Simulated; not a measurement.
# Pt: one candidate structure

Where does Pt go from the start given, iodine type (Cmce, No. 64)?

Program: an electronic-structure code. Level of theory: DFT r2SCAN, scalar-relativistic, plane waves, PAW. These are calculated values, not measurements.

## (1) The structure to begin with

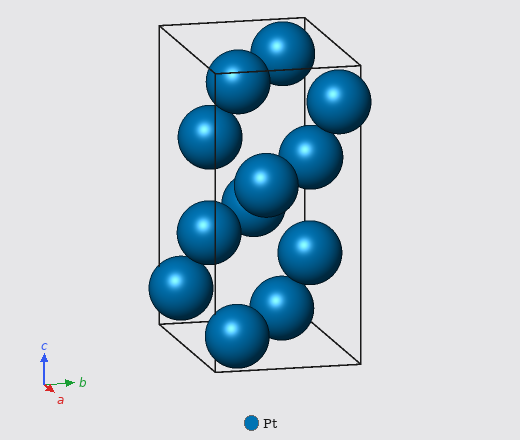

The starting structure, seen slightly off an axis (platinum blue). The cell drawn here is the conventional one.

As a file:

```cif
data_structure
_symmetry_space_group_name_H-M 'P 1'
_symmetry_Int_Tables_number 1
_cell_length_a 3.1772
_cell_length_b 3.1772
_cell_length_c 7.1462
_cell_angle_alpha 90.000
_cell_angle_beta 90.000
_cell_angle_gamma 66.923
_cell_volume 66.37
loop_
_atom_site_label
_atom_site_type_symbol
_atom_site_fract_x
_atom_site_fract_y
_atom_site_fract_z
_atom_site_occupancy
Pt1 Pt 0.85000 0.15000 0.11700 1
Pt2 Pt 0.65000 0.35000 0.61700 1
Pt3 Pt 0.15000 0.85000 0.88300 1
Pt4 Pt 0.35000 0.65000 0.38300 1
```

## (2) Probe: one point at the start

Input file input.yaml:

```yaml
crystal:
  lattice:
    - [2.6505953947, -1.7518407881, 0.0]
    - [2.6505953947, 1.7518407881, 0.0]
    - [0.0, 0.0, 7.1461951648]
  atoms:
    - { symbol: Pt, position: [0.85, 0.15, 0.117] }
    - { symbol: Pt, position: [0.65, 0.35, 0.617] }
    - { symbol: Pt, position: [0.15, 0.85, 0.883] }
    - { symbol: Pt, position: [0.35, 0.65, 0.383] }
basis:
  ecutwfc: 500
kpoints:
  mp_grid: { grid: [6, 6, 4] }
hamiltonian:
  xc: r2scan
scf:
  occupations: { method: gaussian, width: 0.1 }
  lower_state_search: "off"
output:
  forces: true
  stress: true
  eigenvalues: true
```

The log of the run:

```text
[... 31 lines left out ...]
SCF 1 converged in 7 iterations: F = -50136.902946 eV  dr2 = 2.99e-8
SCF converged after 7 iterations
Free energy (F): -50136.902946 eV
Harris-Foulkes:  -50136.902946 eV  (|F-HF|=2.58e-8)
Internal energy: -50136.882066 eV  (E = F + TS)
E sigma→0 (E₀):  -50136.892506 eV
Entropy (-TS):   -0.020880 eV (-5.220 meV/atom)
Fermi energy:    20.773364 eV
--- Per-component energies (eV) ---
  E_band       = -789.651790
  E_kinetic    = 2579.785295
  E_local      = -7022.520669  (includes V_loc(G=0)·N_el)
  E_nonlocal   = 818.999869
  E_hartree    = 2654.275886
  E_xc         = -1004.982212
  E_vxc        = -1356.523733  (∫ρ·V_xc dr)
  E_paw        = -37928.312533  (= ΣΔE_a)
  E_vpaw       = -1204.674880  (= ΣTr[D̂ρ^β])
  E_aug_tail   = 0.000572  (compensation charges beyond the density's cutoff)
  E_vtau       = 86.719933  (kinetic-family band-sum trace: ∫τ·v_τ [+ j·A + Jᵃ·Aᵃ] dr)
  E_ewald      = -10233.202297
  E_core_change = -0.925978  (= ΣΔE_core)
  E_smearing   = -0.020880  (= −TS)
  E_closure    = -0.000000  (closes the sum)
  Σ components = -50136.902946   (vs F -50136.902946, Δ=0.00e0)
--- Forces (eV/Å), atoms counted from 1 ---
  atom   1  Pt     0.00000000    11.08226011    16.90355267
  atom   2  Pt     0.00000000   -11.08226011    16.90355267
  atom   3  Pt     0.00000000   -11.08226011   -16.90355267
  atom   4  Pt     0.00000000    11.08226011   -16.90355267
  max |Σ_I F_I| component: 0.00e0 eV/Å
--- Stress (GPa, compression-positive) ---
      -15.848630       0.000000       0.000000
        0.000000      59.265570       0.000000
        0.000000       0.000000     148.003547
  P = ⅓ Tr σ = 63.8068 GPa (638.068 kbar)
--- Band table (eV; the first three rows and the last of 39) ---
  k-point 0: bands = ["-80.4053", "-80.3718", "-79.9715", "-79.9367", "-36.1519", "-36.0212", "-33.8421", "-33.7903", "-33.6419", "-33.6122", "-33.4971", "-33.4094", "-33.2613", "-33.2313", "-33.0919", "-32.9597", "11.0108", "12.4038", "12.4853", "14.0650", "14.0808", "14.2298", "14.6795", "14.7011", "16.1333", "16.5004", "16.8631", "17.0900", "17.3952", "17.7880", "18.0463", "18.2541", "18.5905", "19.0165", "19.4796", "20.1644", "20.3040", "21.9448", "23.5425", "25.8056", "32.1823", "32.5936", "33.6594", "33.6814"]
  k-point 1: bands = ["-80.4007", "-80.3771", "-79.9661", "-79.9415", "-36.1339", "-36.0416", "-33.8267", "-33.7847", "-33.6378", "-33.6168", "-33.5039", "-33.4348", "-33.2566", "-33.2354", "-33.0648", "-32.9733", "11.3018", "12.5975", "12.6747", "13.3533", "13.8185", "14.0428", "14.2703", "14.5743", "16.3155", "16.4717", "16.8325", "16.9802", "17.6223", "17.8981", "18.4655", "18.9267", "18.9437", "19.3183", "19.6561", "20.1722", "20.2726", "21.4834", "23.1176", "24.6911", "32.4388", "33.5592", "33.8842", "34.0745"]
  k-point 2: bands = ["-80.3893", "-80.3893", "-79.9535", "-79.9535", "-36.0890", "-36.0890", "-33.7954", "-33.7954", "-33.6276", "-33.6276", "-33.4846", "-33.4846", "-33.2457", "-33.2457", "-33.0128", "-33.0128", "12.1386", "12.1386", "13.0250", "13.0250", "13.3952", "13.3952", "14.3939", "14.3939", "16.4535", "16.4535", "16.6796", "16.6796", "18.1748", "18.1748", "18.6187", "18.6187", "20.1325", "20.1325", "20.2107", "20.2107", "20.3162", "20.3162", "23.0405", "23.0405", "33.0519", "33.0519", "34.9083", "34.9083"]
  k-point 38: bands = ["-80.3850", "-80.3850", "-79.9518", "-79.9518", "-36.0879", "-36.0879", "-33.8200", "-33.8200", "-33.7336", "-33.7336", "-33.4913", "-33.4913", "-33.2838", "-33.2838", "-33.0191", "-33.0191", "12.7937", "12.7937", "13.2717", "13.2717", "13.8337", "13.8337", "14.3797", "14.3797", "17.3087", "17.3087", "18.7071", "18.7071", "18.8857", "18.8857", "19.7794", "19.7794", "19.8838", "19.8838", "21.3885", "21.3885", "22.4096", "22.4096", "23.5362", "23.5362", "27.0949", "27.0949", "29.0560", "29.0560"]
```

Wall time 8.8 s (1 thread of an x86-64 CPU, shared host); peak memory 0.56 GiB.

Read-out: pressure 63.8 GPa, largest force 20.21 eV/Å, gap on this mesh none (metal). Stress or forces are large, so a loose relaxation on a coarse mesh comes first.

(Part 1 of 3 ends here.)
